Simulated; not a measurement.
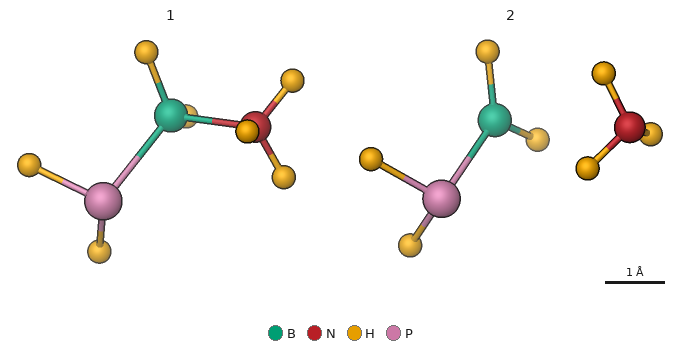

Two geometries of BPNH7, drawn at one scale. One is the start of a relaxation, the other its converged end. Style: ball-and-stick. Shown from a free direction.

Method: RKS PBE/def2-SVP. (no spin polarisation; force threshold 0.03 eV/Å; at most 50 steps)

Q: Which geometry has the lower energy?

A: Structure 1 is the relaxed one. The run was meant to prepare an end point of a later path (reaction) calculation, from a guessed geometry; whether the relaxed structure still is that end point isn't judged here. The atom that moves furthest after the best rigid fit is an H atom (0.88 Å). By element the largest moves are H 0.88 Å, N 0.76 Å, B 0.50 Å, P 0.12 Å. Among the contacts that change: B–N 2.845 → 1.645 Å, B–P 1.904 → 1.991 Å, B–H 1.213 → 1.229 Å, H–P 1.432 → 1.441 Å. New bonds form, among them: B–N (2.85 → 1.64 Å). Among the angles between lasting bonds that change: H–B–P 120.8° → 109.7°, H–B–H 120.2° → 113.6°, H–P–H 98.2° → 93.8°. After 17 accepted moves (18 points after the start) the energy has fallen by 27.2 kcal/mol. Largest force component: 0.3 eV/Å at the start, 0.015 eV/Å at the end. The line search rejected the trial step at point 10 of the run, counted from 0. The run took 15 s on 2 threads of AMD EPYC 9R14 (Zen 4), on a shared host, peak memory 0.14 GiB.

Limits of the set-up: the start holds two separate molecules, 2.5 Å apart at their closest, whose relative position is a soft coordinate and is computed without a dispersion correction.
